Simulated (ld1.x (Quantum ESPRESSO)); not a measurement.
**Ti: generating and testing a TM potential**

Do these settings give a usable potential? It is generated, then checked for transferability, scattering, ghosts and hardness.

Method: ld1.x (Quantum ESPRESSO) 7.5, PBEsol, scalar-relativistic.

## Step 1: The design

Typed settings, in words:

```
element                 : titanium (Ti, Z = 22)
type                    : norm-conserving Troullier–Martins (Kleinman–Bylander form)
frozen core             : [Ne] 3s2
valence charge          : 10
reference configuration : 3p6 3d2 4s2 4p0
partial waves           : 4s (bound): rc 2.80 bohr; 3p (bound): rc 1.45 bohr; 3d (bound): rc 1.50 bohr
local potential         : the d channel
core correction         : Bessel-smoothed model core, default radius (core density twice the valence density)
```

The nodes and maxima of the atom's own shells, from an earlier all-electron run, set the scale for the radii.

All-electron outer shells of the reference configuration (PBEsol, scalar-relativistic, ld1.x):

```
shell  level (eV)  outermost node (bohr)  outermost maximum (bohr)
   2p     -443.92                      –                      0.22
   3s      -62.45                   0.40                      0.87
   3p      -38.77                   0.37                      0.90
   4s       -4.48                   1.24                      2.92
   3d       -4.27                      –                      0.98
   4p       -1.45                   1.39                      3.80
```

## Step 2: The generation run

Ti.in reads:

```
 &input
   title='Ti', zed=22., rel=1, dft='PBESOL', iswitch=3,
   config='[Ar] 3d2 4s2 4p0',
   nld=3, rlderiv=3.05, eminld=-5.0, emaxld=5.0, deld=0.02
 /
 &inputp
   pseudotype=2, tm=.true., lloc=2,
   nlcc=.true., new_core_ps=.true.,
   file_pseudopw='Ti.UPF', file_wfcaegen='ae.wfc', file_wfcncgen='nc.wfc', file_beta='beta', file_chi='chi'
 /
3
4S  1  0   2.00   0.00  2.80  2.80  0.0
3P  2  1   6.00   0.00  1.45  1.45  0.0
3D  3  2   2.00   0.00  1.50  1.50  0.0
 &test
   configts(1)='3p6 3d2 4s2 4p0'
 /
```

The run is started by

```
$ ld1.x < Ti.in > Ti.out
```

The output, Ti.out (without the banner and most projector matrices):

```text
     Program LD1 v.7.5
     --------------------------- All-electron run ----------------------------

     Ti
     scalar relativistic calculation

     atomic number is 22.00
     dft =PBESOL   lsd =0 sic =0 latt =0  beta=0.20 tr2=1.0E-14
     Exchange-correlation= PBESOL
                           (   1   4  10   8   0   0   0)
     mesh =1177 r(mesh) = 100.37945 a.u. xmin = -7.00 dx = 0.01250
     1 Ry =  13.60569312 eV, c = 137.03599908

     n l     nl                  e(Ry)          e(Ha)          e(eV)
     1 0     1S 1( 2.00)      -357.4167      -178.7084     -4862.9022
     2 0     2S 1( 2.00)       -39.4122       -19.7061      -536.2307
     2 1     2P 1( 6.00)       -32.6277       -16.3138      -443.9218
     3 0     3S 1( 2.00)        -4.5900        -2.2950       -62.4508
     3 1     3P 1( 6.00)        -2.8499        -1.4250       -38.7750
     3 2     3D 1( 2.00)        -0.3142        -0.1571        -4.2753
     4 0     4S 1( 2.00)        -0.3291        -0.1645        -4.4770
     4 1     4P 1( 0.00)        -0.1065        -0.0533        -1.4490

     final scf error:  3.3E-15 reached in  26 iterations

     Etot =   -1705.199513 Ry,    -852.599756 Ha,  -23200.421283 eV

     Ekin =    1719.319360 Ry,     859.659680 Ha,   23392.531586 eV
     Encl =   -4056.060737 Ry,   -2028.030369 Ha,  -55185.517678 eV
     Eh   =     713.404990 Ry,     356.702495 Ha,    9706.369370 eV
     Exc  =     -81.863125 Ry,     -40.931563 Ha,   -1113.804561 eV

     normalization and overlap integrals

     s(1S/1S) =  1.000000  <r> =   0.0696  <r2> =    0.0065  r(max) =   0.0455
     s(2S/2S) =  1.000000  <r> =   0.3253  <r2> =    0.1251  r(max) =   0.2682
     s(2P/2P) =  1.000000  <r> =   0.2901  <r2> =    0.1038  r(max) =   0.2196
     s(3S/3S) =  1.000000  <r> =   1.0078  <r2> =    1.1724  r(max) =   0.8685
     s(3P/3P) =  1.000000  <r> =   1.0868  <r2> =    1.3935  r(max) =   0.9016
     s(3D/3D) =  1.000000  <r> =   1.6171  <r2> =    3.5694  r(max) =   0.9841
     s(4S/4S) =  1.000000  <r> =   3.5013  <r2> =   14.1310  r(max) =   2.9196
     s(4P/4P) =  1.000000  <r> =   4.8116  <r2> =   27.3258  r(max) =   3.7960

     ------------------------ End of All-electron run ------------------------

     --------------------- Generating NC pseudopotential ---------------------

      Generating local pot.: lloc=2, matching radius rcloc =   1.5000

      Computing core charge for nlcc:

       r > 0.54 : true rho core
      Core charge pseudized with two Bessel functions
      Integrated core pseudo-charge :   7.40

      Wfc   4S  rcut= 2.812  Using Troullier-Martins method

      Wfc   3P  rcut= 1.468  Using Troullier-Martins method

     ------------------- End of pseudopotential generation -------------------

     [... the all-electron block is printed once more ...]


     Computing logarithmic derivative in   3.05026
     Computing logarithmic derivative in   3.05026
     Computing the partial wave expansion
     R is outside the sphere for l=    0 j= 0.00
     R is outside the sphere for l=    1 j= 0.00
       no projector for channel:   2

     ---------------------- Testing the pseudopotential ----------------------

     Ti
     scalar relativistic calculation

     atomic number is 22.00   valence charge is 10.00
     dft =PBESOL   lsd =0 sic =0 latt =0  beta=0.20 tr2=1.0E-14
     mesh =1177 r(mesh) = 100.37945 xmin = -7.00 dx = 0.01250

     n l     nl             e AE (Ry)        e PS (Ry)    De AE-PS (Ry)
     2 1     3P   1( 6.00)       -2.84991       -2.84992        0.00001
     3 2     3D   1( 2.00)       -0.31423       -0.31423       -0.00000
     1 0     4S   1( 2.00)       -0.32905       -0.32905        0.00000
     3 1     4P   1( 0.00)       -0.10650       -0.10516       -0.00134

     eps = 9.8E-15  iter = 19

     Etot =   -1705.199513 Ry,    -852.599756 Ha,  -23200.421283 eV
     Etotps =   -97.181598 Ry,     -48.590799 Ha,   -1322.223002 eV

     Ekin =      42.387687 Ry,      21.193843 Ha,     576.713856 eV
     Encl =    -182.427069 Ry,     -91.213535 Ha,   -2482.046719 eV
     Ehrt =      59.830411 Ry,      29.915205 Ha,     814.034209 eV
     Ecxc =     -34.064014 Ry,     -17.032007 Ha,    -463.464522 eV
     (Ecc =     -21.171456 Ry,     -10.585728 Ha,    -288.052338 eV)
     Epseu=      17.091388 Ry,       8.545694 Ha,     232.540175 eV

     ---------------------- End of pseudopotential test ----------------------
```

It took 2 s on 1 thread, shared host. This counts the later configuration tests of the new file too.

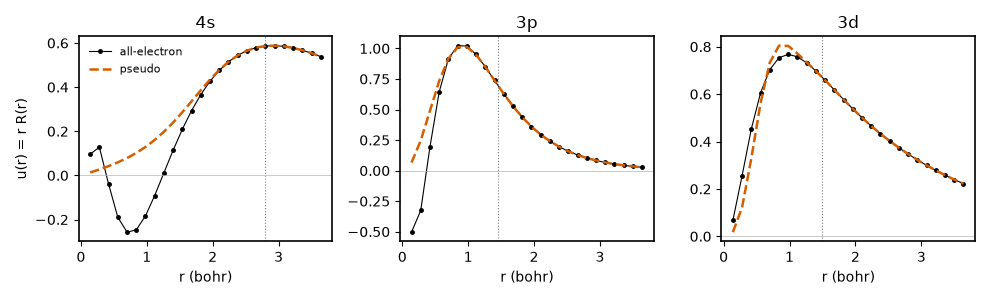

All-electron and pseudo partial waves (4s, 3p, 3d), with the matching radii dotted. The curves join 26 sampled radii, too few to resolve the innermost nodes.

(Part 1 of 2 ends here.)
